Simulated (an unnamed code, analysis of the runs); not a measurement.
# Scatterers in a linear As chain, part 3 of 4

Aim: how strongly do single defects scatter electrons in this chain?

unnamed code; DFT LDA, plane waves, PAW; relaxation of a chain's period (the session's first sound run).

So far. Step 3 (Bands of the perfect wire): At the computed energy nearest the Fermi level there are 3 channels a spin, and the thermal average gives 3.00 G₀. Step 4 (Relaxation of the scattering region): The largest force component on a free atom ends at 0.016 eV/Å, under the limit of 0.03. C ends nearest to O at 1.17 Å and As at 1.74 Å.

## Step 5: The open system, 16 atoms, defect CO set into the chain

This step: DFT LDA, plane waves, PAW; transmission of a junction in a chain (unnamed code).

The cell is now read as a scatterer between two semi-infinite leads, named by two sites one period apart. The scattering states in its self-consistent potential are matched to the leads' states at each energy. One point across is taken, as for a wire in vacuum.

input.yaml reads:

```yaml
crystal:
  lattice:
    - [7.5, 0.0, 0.0]
    - [0.0, 7.5, 0.0]
    - [0.0, 0.0, 34.6680378487]
  atoms:
    - { symbol: As, position: [0.5, 0.5, 0.0] }
    - { symbol: As, position: [0.5, 0.5, 0.06587261] }
    - { symbol: As, position: [0.5, 0.5, 0.13174522] }
    - { symbol: As, position: [0.5, 0.5, 0.19761783] }
    - { symbol: As, position: [0.5, 0.5, 0.2623165837] }
    - { symbol: As, position: [0.5, 0.5, 0.3261685804] }
    - { symbol: As, position: [0.5, 0.5, 0.3890153796] }
    - { symbol: As, position: [0.5, 0.5, 0.4594651267] }
    - { symbol: As, position: [0.5, 0.5, 0.6109489659] }
    - { symbol: As, position: [0.5, 0.5, 0.67250589] }
    - { symbol: As, position: [0.5, 0.5, 0.736509561] }
    - { symbol: As, position: [0.5, 0.5, 0.80238217] }
    - { symbol: As, position: [0.5, 0.5, 0.86825478] }
    - { symbol: As, position: [0.5, 0.5, 0.93412739] }
    - { symbol: C, position: [0.5, 0.5, 0.5095499321] }
    - { symbol: O, position: [0.5, 0.5, 0.5434038929] }
kpoints:
  mp_grid: { grid: [1, 1, 4] }
scf:
  occupations: { method: fermi_dirac, width: 0.05 }
hamiltonian:
  xc: lda
output:
  transmission:
    e_range: [-2, 2]
    de: 0.035
    kmesh: [1, 1]
    reduced_basis: true
    leads: [[13, 0]]
  dos: { projected: true, e_range: [-4, 3] }
  write_potential: true
  write_density: true
  volumetric_format: npy
  elf: true
```

Command:

```sh
> dft run input.yaml --threads 4 --pin off --max-ram 8192MiB --backend cpu --events-out ev --progress --plain --runs-dir out
```

Numbers of over 12 decimals in the logs are rounded to 6 here.

Output:

```text
[...]
Crystal: 16 atoms, lattice volume = 1950.077 Å³
Basis set: ecut = 420 eV, 38243 PW (Γ)
Bands: 132, of which v1, the nominal top of the filled ones, is band 110 counted from 1 (109 counted from 0)
Symmetry: 8 space group operations
[...]
k-points: 3 of 4 (time reversal used)
[...]
SCF iter   1: F=—  HF=-67606.412532 eV  |F-HF|=—  |Δ(HF+E_count)|=         —  Δρ=5.53e-3  dr2=4.87e0  ethr=1.77e-3  ⟨swp⟩=6.0  Hψ=1330  notcnv=0  defer=19
[...]
SCF iter  13: F=-67606.115104 eV  HF=-67606.115104 eV  |F-HF|=2.75e-8  |Δ(HF+E_count)|=  1.60e-10  Δρ=5.19e-7  dr2=3.50e-8  ethr=4.55e-11  ⟨swp⟩=11.7  Hψ=1099  notcnv=0
SCF 1 converged in 13 iterations: F = -67606.115104 eV  dr2 = 3.50e-8
[...]
transmission: 43 of 258 steps passed
transmission: 86 of 258 steps passed
[...]
transmission: 258 of 258 steps passed
WARN: The output density's exchange-correlation potential varies sharply where the density is thin. Do not read a vacuum level from v_tot or v_xc, or from such a field of the output density. On a cell that repeats whose density bears no net charge and no dipole along the vacuum's axis use v_es (v_loc + v_h of the components); under efield.dipole_correction with no amplitude use v_es + v_field, which holds any externa [...]
SCF converged after 13 iterations
Free energy (F): -67606.115104 eV
[...]
Internal energy: -67605.994535 eV  (E = F + TS)
E sigma→0 (E₀):  -67606.054820 eV
Entropy (-TS):   -0.120569 eV (-7.536 meV/atom)
Fermi energy:    -2.875418 eV
[...]
--- Band table (eV) ---
  k-point 0: bands = [... 106 lower, -3.6950, -3.4345, -3.4345, -2.8037, -2.8037, -2.5053, -2.3900, -2.3900, ... 18 higher]
  k-point 1: bands = [... 106 lower, -3.7624, -3.3577, -3.3577, -2.8744, -2.8744, -2.5730, -2.3245, -2.3245, ... 18 higher]
  k-point 2: bands = [... 106 lower, -3.8234, -3.2830, -3.2830, -2.9482, -2.9482, -2.6413, -2.2619, -2.2619, ... 18 higher]
--- Transmission ---
  basis      : 497 plane waves across, 43 finite elements along
  points     : 1, standing for a mesh of 1 x 1
[...]
crystal 0  : As1, at the sites [13, 0], period 2.2837 Å, over 18.27 Å; its Hamiltonian steps by up to 37.7 meV: too much for a lead, lay more layers or, if its atoms are ordered, name the step of that order
[...]
filled         : 60.6 meV over the level at which it is neutral
    channels       : 3.000000e0 a spin
[...]
junction   : crystal 0 to crystal 0, -0.44 to 31.94 Å
    transmission   : 3.955473e-1 a spin
    error estimate : 1.103250e-4 a spin from the reduction of the transverse basis, at the most 2.715497e-4 at -0.775000 eV
    conductance    : 5.4273e13 S/m² at 300 K (5.4247e13 on every other energy)
    error estimate : 0.0 % from the energy spacing and 0.0 % from band edges of the leads and from resonances (wavevectors taken as independent; lower de), 0.0 % from the reduction of the transverse basis, 5.5 % from the steps of its leads' Hamiltonians or their offsets (lay more layers), 4.4 % from the distance to neutral
    resistance     : 1.6006e-2 Ω µm² beyond half of each lead's own
```

It took 46 s on 4 threads of Intel Xeon Platinum 8259CL at 2.50GHz (Skylake/Cascade Lake), shared host; peak memory 3 GiB.

Numbers from this step:

```
energy at zero smearing                                      : -67606.0548 eV
transmission at the energy nearest the Fermi level, one spin : 0.3955
step of the lead's Hamiltonian                               : 37.7 meV
conductance of the junction                                  : 0.3940 G₀
```

The transmission, one spin by energy, zero at the Fermi level:

```
energy (eV)  transmission, one spin
    -2.0000                  0.0662
    -1.7550                  0.0836
    -1.5100                   0.116
    -1.2650                   0.213
    -0.9850                   0.501
    -0.7400                   0.620
    -0.4950                   0.541
    -0.2500                   0.464
    -0.0050                   0.396
     0.2400                   0.323
     0.4850                   0.256
     0.7650                   0.204
     1.0100                   0.184
     1.2550                   0.183
     1.5000                   0.197
     1.7450                   0.226
```

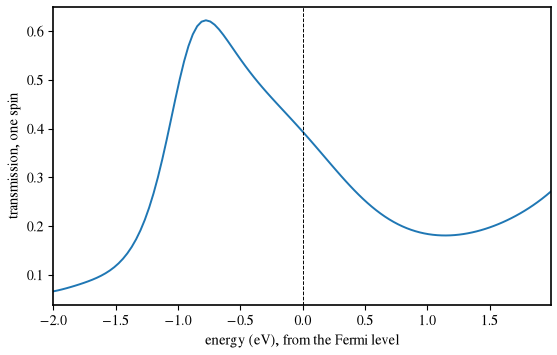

Transmission, one spin against energy.

The open channels of the lead, one spin stays at 3 for energy from -2 to 1.99 eV.

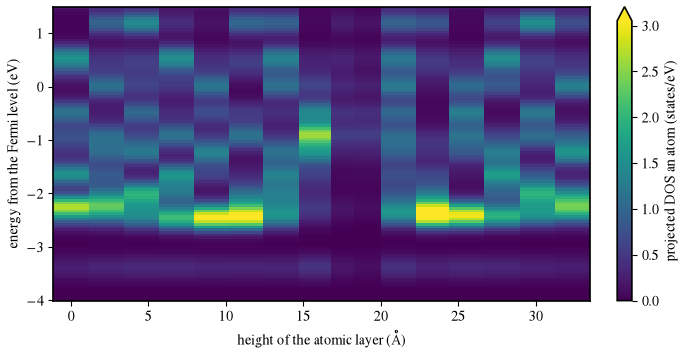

Projected DOS an atom over height of the atomic layer and energy from the Fermi level. Layers: As As As As As As As As C O As As As As As As (hydrogen named only where alone); broadened by a Gaussian of 0.15 eV, since few k-points sample the long cell.

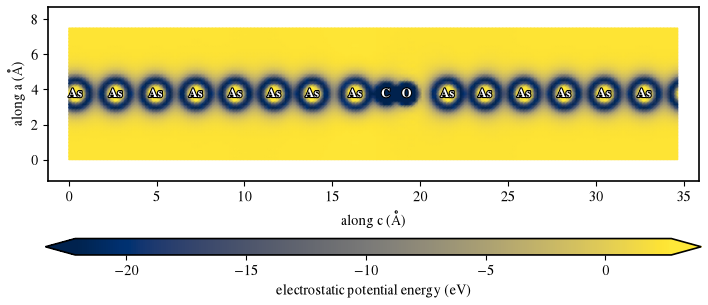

Electrostatic potential energy in the ca plane at fractional y = 0.500, with atoms of As and C and O within 0.2 Å of it. With pseudopotentials it is smooth inside the atoms' cores, unlike the true potential.

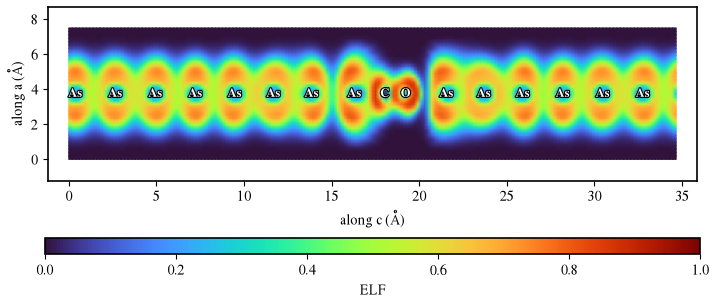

ELF in the ca plane at fractional y = 0.500, with atoms of As and C and O within 0.2 Å of it. It is the smooth field of the valence electrons, not physical close to the nuclei.

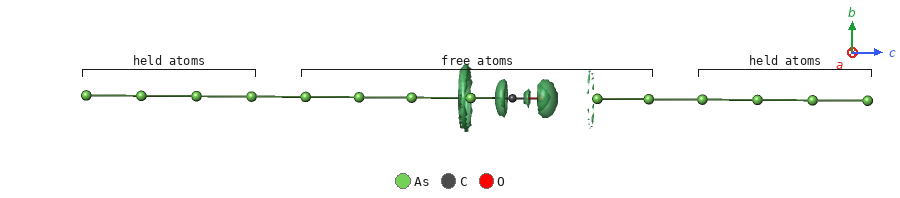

Surface of ELF = 0.79.

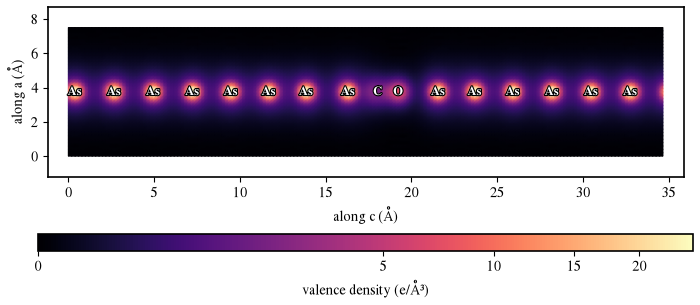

Valence density in the ca plane at fractional y = 0.500, with atoms of As and C and O within 0.2 Å of it. It is the smooth field of the valence electrons, not physical close to the nuclei. The colour scale is stretched toward low values.

By hand: the program gives 5.4273 × 10^13 S/m² over the cell's cross-section of 56.25 Å² = 5.625 × 10^-19 m², so one cell conducts 3.053 × 10^-5 S. Divided by G0 = 2e²/h = 7.748 × 10^-5 S this is 0.394 G0, a resistance of 32.8 kΩ.

The conductance is 0.394 G₀, with 3 channels a spin open in the lead. The lead's Hamiltonian steps by 37.7 meV, which the program calls too much for a lead. The largest term of the program's error estimate is 6 %.

## Step 6: Conductance and thermopower from T(E), 16 atoms

This step: Landauer integrals over the computed T(E), interpolated linearly between its energies (analysis of the runs above).

Conductance and thermopower are moments of T(E) over the thermal window; sliding the window along E stands for a gate that leaves T(E) rigid.

This step gave:

```yaml
conductance_at_300_k_interpolated_from_t_e: 0.3940 G₀
thermopower_at_300_k: 5.324 μV/K
lorenz_number_over_l0: 0.9974
```

T(E) held rigid; rough near sharp steps of T(E). Table of conductance at 300 K by shift of the leads' level:

```
shift of the leads' level (eV)  conductance at 300 K (G₀)
                         -1.50                      0.119
                         -1.25                      0.227
                         -1.00                      0.481
                         -0.75                      0.617
                         -0.50                      0.543
                         -0.25                      0.464
                          0.00                      0.394
                          0.25                      0.320
                          0.50                      0.253
                          0.75                      0.206
                          1.00                      0.184
                          1.25                      0.183
                          1.50                      0.198
```

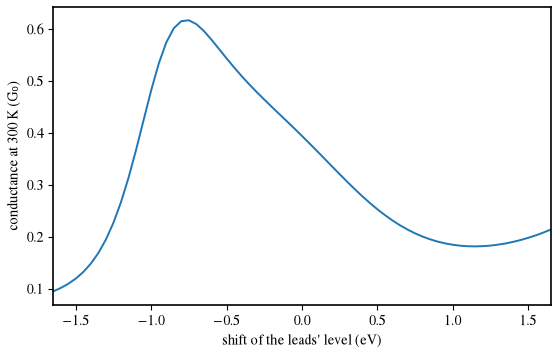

Conductance at 300 K against shift of the leads' level.

T(E) held rigid; rough near sharp steps of T(E). The thermopower at 300 K by shift of the leads' level:

```
shift of the leads' level (eV)  thermopower at 300 K (μV/K)
                         -1.50                        -14.0
                         -1.25                        -23.2
                         -1.00                        -16.5
                         -0.75                        0.685
                         -0.50                         4.78
                         -0.25                         4.50
                          0.00                         5.32
                          0.25                         6.72
                          0.50                         6.78
                          0.75                         4.80
                          1.00                         1.76
                          1.25                        -1.14
                          1.50                        -3.30
```

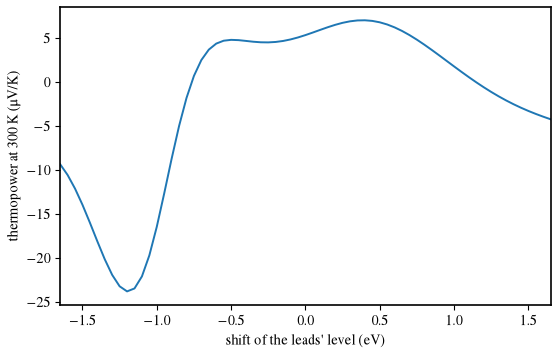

Thermopower at 300 K, plotted against shift of the leads' level.

The two levels move by half the bias each and T(E) is held rigid. Current from the zero-bias T(E) against bias:

```
bias (V)  current from the zero-bias T(E) (μA)
   0.000                                     0
   0.100                                  3.05
   0.200                                  6.10
   0.300                                  9.15
   0.400                                  12.2
   0.500                                  15.2
   0.600                                  18.3
   0.700                                  21.3
   0.800                                  24.4
   0.900                                  27.4
   1.000                                  30.5
   1.100                                  33.6
   1.200                                  36.7
   1.300                                  39.9
   1.400                                  43.0
   1.500                                  46.2
   1.600                                  49.4
   1.700                                  52.5
   1.800                                  55.6
   1.900                                  58.4
   2.000                                  61.1
```

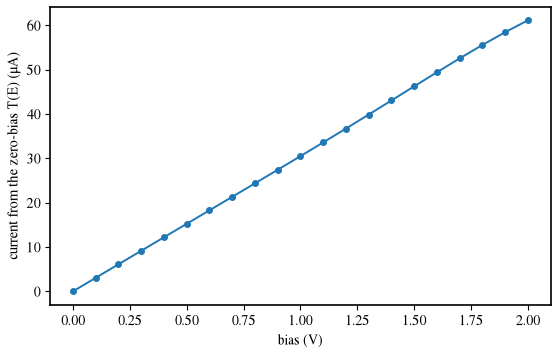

Current from the zero-bias T(E) against bias.

By hand, Mott's formula: S = −(π²k²T/3e) d ln T/dE, and π²k²T/3e = 7.33 μV/K × eV at 300 K. The computed T is 0.415 at -0.075 eV and 0.375 at +0.065 eV, so d ln T/dE ≈ -0.724 per eV and S ≈ 5.30 μV/K, against 5.32 from the integrals.

The thermopower is 5.32 μV/K. The Lorenz ratio is 1.00, where the Wiedemann-Franz law gives 1. Moving the level by up to 0.1 eV either way gives 4.8 to 5.9 μV/K.

## Step 7: Transmission between the leads, 14 atoms, defect one atom moved sideways, not relaxed

This step: DFT LDA, plane waves, PAW; transmission of a junction in a chain (unnamed code).

System of this step: linear As chain, one atom moved sideways, not relaxed. The cell holds 14 atoms: 14 As. Its edges and angles: a = 7.500 Å, b = 7.500 Å, c = 31.971 Å, α = 90.0°, β = 90.0°, γ = 90.0°. Regions: held atoms, 8 atoms (8 As); free atoms, 6 atoms (6 As). Vacuum lies along a and b. The structure's axis is c.

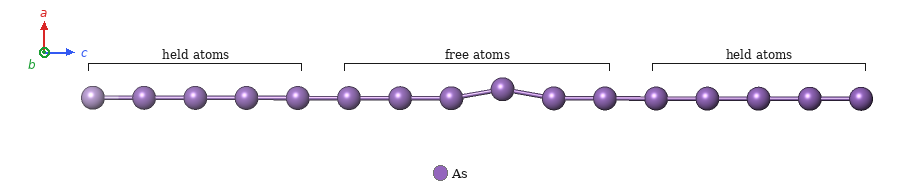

The cell of this step (arsenic purple). Some periodic images of atoms are drawn too.

The transmission is computed for this geometry in the same way.

input.yaml reads:

```yaml
crystal:
  lattice:
    - [7.5, 0.0, 0.0]
    - [0.0, 7.5, 0.0]
    - [0.0, 0.0, 31.9714378487]
  atoms:
    - { symbol: As, position: [0.5, 0.5, 0.0] }
    - { symbol: As, position: [0.5, 0.5, 0.071428571] }
    - { symbol: As, position: [0.5, 0.5, 0.142857143] }
    - { symbol: As, position: [0.5, 0.5, 0.214285714] }
    - { symbol: As, position: [0.5, 0.5, 0.285714286] }
    - { symbol: As, position: [0.5, 0.5, 0.357142857] }
    - { symbol: As, position: [0.5, 0.5, 0.428571429] }
    - { symbol: As, position: [0.553333333, 0.5, 0.5] }
    - { symbol: As, position: [0.5, 0.5, 0.571428571] }
    - { symbol: As, position: [0.5, 0.5, 0.642857143] }
    - { symbol: As, position: [0.5, 0.5, 0.714285714] }
    - { symbol: As, position: [0.5, 0.5, 0.785714286] }
    - { symbol: As, position: [0.5, 0.5, 0.857142857] }
    - { symbol: As, position: [0.5, 0.5, 0.928571429] }
kpoints:
  mp_grid: { grid: [1, 1, 4] }
scf:
  occupations: { method: fermi_dirac, width: 0.05 }
hamiltonian:
  xc: lda
output:
  transmission:
    e_range: [-2, 2]
    de: 0.035
    kmesh: [1, 1]
    reduced_basis: true
    leads: [[13, 0]]
  dos: { projected: true, e_range: [-4, 3] }
  write_potential: true
  write_density: true
  volumetric_format: npy
```

Output:

```text
[...]
Crystal: 14 atoms, lattice volume = 1798.393 Å³
Basis set: ecut = 420 eV, 35219 PW (Γ)
Bands: 126, of which v1, the nominal top of the filled ones, is band 105 counted from 1 (104 counted from 0)
Symmetry: 4 space group operations
[...]
k-points: 3 of 4
[...]
SCF iter   1: F=—  HF=-66811.572255 eV  |F-HF|=—  |Δ(HF+E_count)|=         —  Δρ=2.40e-3  dr2=9.29e-2  ethr=1.77e-3  ⟨swp⟩=5.3  Hψ=1216  notcnv=0  defer=16
[...]
SCF iter   7: F=-66811.569797 eV  HF=-66811.569797 eV  |F-HF|=4.37e-9  |Δ(HF+E_count)|=   1.05e-7  Δρ=8.30e-7  dr2=1.10e-8  ethr=4.76e-11  ⟨swp⟩=10.3  Hψ=1121  notcnv=0
SCF 1 converged in 7 iterations: F = -66811.569797 eV  dr2 = 1.10e-8
[...]
transmission: 40 of 240 steps passed
transmission: 80 of 240 steps passed
[...]
transmission: 240 of 240 steps passed
[...]
SCF converged after 7 iterations
Free energy (F): -66811.569797 eV
[...]
Internal energy: -66811.503678 eV  (E = F + TS)
E sigma→0 (E₀):  -66811.536738 eV
Entropy (-TS):   -0.066120 eV (-4.723 meV/atom)
Fermi energy:    -2.850535 eV
[...]
--- Band table (eV) ---
  k-point 0: bands = [... 101 lower, -3.6639, -3.6164, -2.9091, -2.9056, -2.9032, -2.9003, -1.8326, -1.7767, ... 17 higher]
  k-point 1: bands = [... 101 lower, -3.6568, -3.1850, -3.1705, -3.0833, -2.6291, -2.5927, -2.1408, -2.0434, ... 17 higher]
  k-point 2: bands = [... 101 lower, -3.4489, -3.4219, -3.4201, -2.5503, -2.5346, -2.3479, -2.3338, -2.2011, ... 17 higher]
--- Transmission ---
  basis      : 497 plane waves across, 40 finite elements along
  points     : 1, standing for a mesh of 1 x 1
[...]
filled         : 24.5 meV under the level at which it is neutral
    channels       : 3.000000e0 a spin
[...]
junction   : crystal 0 to crystal 0, 0.44 to 30.13 Å
    transmission   : 2.997736e0 a spin
[...]
conductance    : 4.1292e14 S/m² at 300 K (4.1292e14 on every other energy)
[...]
resistance     : 1.8648e-6 Ω µm² beyond half of each lead's own
```

It took 44 s on 4 threads; peak memory 2.6 GiB; 2.7 min of CPU time.

This step gave:

| Item | Value |
| --- | --- |
| energy at zero smearing | -66811.5367 eV |
| transmission at the energy nearest the Fermi level, one spin | 2.998 |
| step of the lead's Hamiltonian | 2.3 meV |
| conductance of the junction | 2.998 G₀ |

Table of transmission, one spin by energy, zero at the Fermi level:

```
energy (eV)  transmission, one spin
    -2.0000                    2.73
    -1.7550                    2.86
    -1.5100                    2.92
    -1.2650                    2.96
    -0.9850                    2.98
    -0.7400                    2.99
    -0.4950                    3.00
    -0.2500                    3.00
    -0.0750                    3.00
    -0.0050                    3.00
     0.2400                    3.00
     0.4850                    2.97
     0.7650                    2.99
     1.0100                    2.98
     1.2550                    2.97
     1.5000                    2.95
     1.7450                    2.93
```

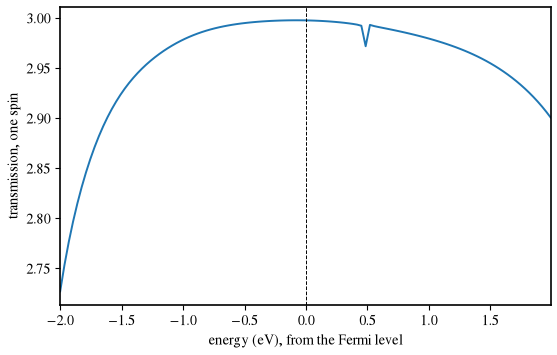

Transmission, one spin, plotted against energy.

The open channels of the lead, one spin stays at 3 for energy from -2 to 1.99 eV.

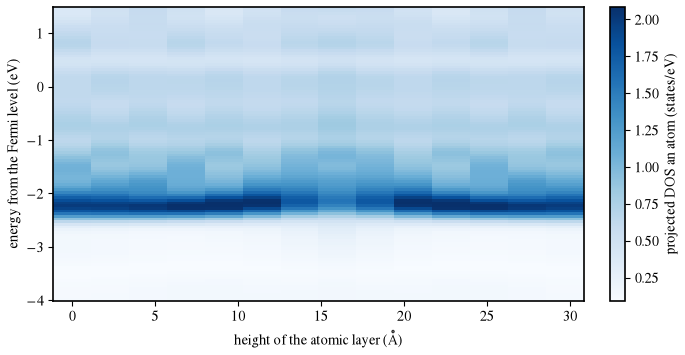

Projected DOS an atom over height of the atomic layer and energy from the Fermi level. Layers: As As As As As As As As As As As As As As (hydrogen named only where alone); broadened by a Gaussian of 0.15 eV, since few k-points sample the long cell.

The conductance is 3.00 G₀, with 3 channels a spin open in the lead. The lead's Hamiltonian steps by 2.3 meV, which the program lets pass, though it counts in the error estimate.

## Step 8: Conductance and thermopower from T(E), 14 atoms

This step: Landauer integrals over the computed T(E), interpolated linearly between its energies (analysis of the runs above).

Numbers from this step:

* conductance at 300 K, interpolated from T(E): 2.998 G₀
* thermopower at 300 K: 0.006044 μV/K
* Lorenz number over L0: 0.9994

T(E) held rigid; rough near sharp steps of T(E). Conductance at 300 K against shift of the leads' level:

```
shift of the leads' level (eV)  conductance at 300 K (G₀)
                         -1.50                       2.92
                         -1.25                       2.96
                         -1.00                       2.98
                         -0.75                       2.99
                         -0.50                       2.99
                         -0.25                       3.00
                          0.00                       3.00
                          0.25                       3.00
                          0.50                       2.99
                          0.75                       2.99
                          1.00                       2.98
                          1.25                       2.97
                          1.50                       2.95
```

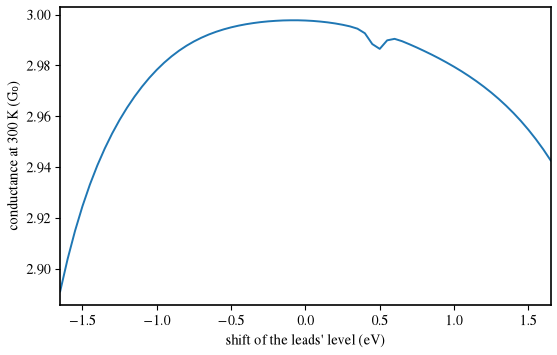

Conductance at 300 K, plotted against shift of the leads' level.

T(E) held rigid; rough near sharp steps of T(E). Thermopower at 300 K against shift of the leads' level:

```
shift of the leads' level (eV)  thermopower at 300 K (μV/K)
                         -1.50                       -0.457
                         -1.25                       -0.251
                         -1.00                       -0.147
                         -0.75                      -0.0773
                         -0.50                      -0.0356
                         -0.25                      -0.0124
                          0.00                      0.00604
                          0.25                       0.0286
                          0.50                      -0.0675
                          0.75                       0.0651
                          1.00                       0.0847
                          1.25                        0.118
                          1.50                        0.176
```

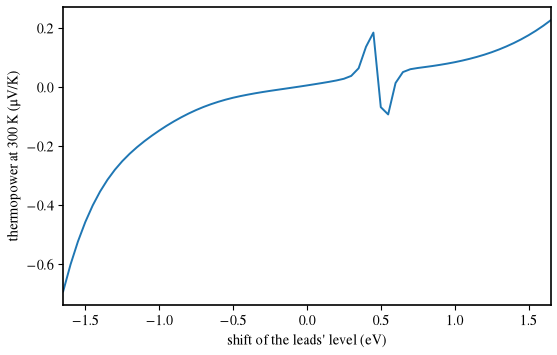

Thermopower at 300 K, plotted against shift of the leads' level.

The two levels move by half the bias each and T(E) is held rigid. The current from the zero-bias T(E) by bias:

```
bias (V)  current from the zero-bias T(E) (μA)
   0.000                                     0
   0.100                                  23.2
   0.200                                  46.5
   0.300                                  69.7
   0.400                                  92.9
   0.500                                   116
   0.600                                   139
   0.700                                   163
   0.800                                   186
   0.900                                   209
   1.000                                   232
   1.100                                   255
   1.200                                   278
   1.300                                   302
   1.400                                   325
   1.500                                   348
   1.600                                   371
   1.700                                   394
   1.800                                   417
   1.900                                   440
   2.000                                   464
```

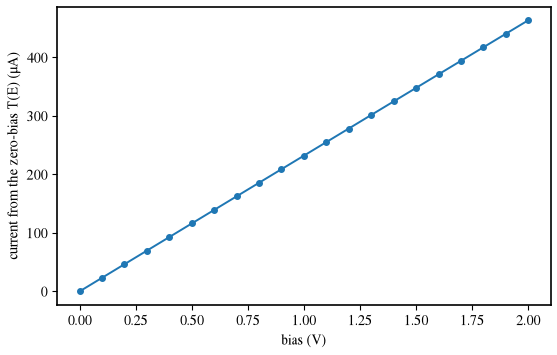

Current from the zero-bias T(E) against bias.

The thermopower is 0.00604 μV/K. The Lorenz ratio is 1.00, where the Wiedemann-Franz law gives 1. Moving the level by up to 0.1 eV either way gives -0.0015 to 0.014 μV/K.

(Part 3 of 4 ends here.)

[Logs are printed without paths, hosts, clocks, repeated set-up lines and the standing remarks that a program may print on its own settings, such as how far it seeks lower states.]

[Hosts, paths, dates, database ids (printed as entryN), source tags and the programs' standing remarks are cut or masked in the printed files.]
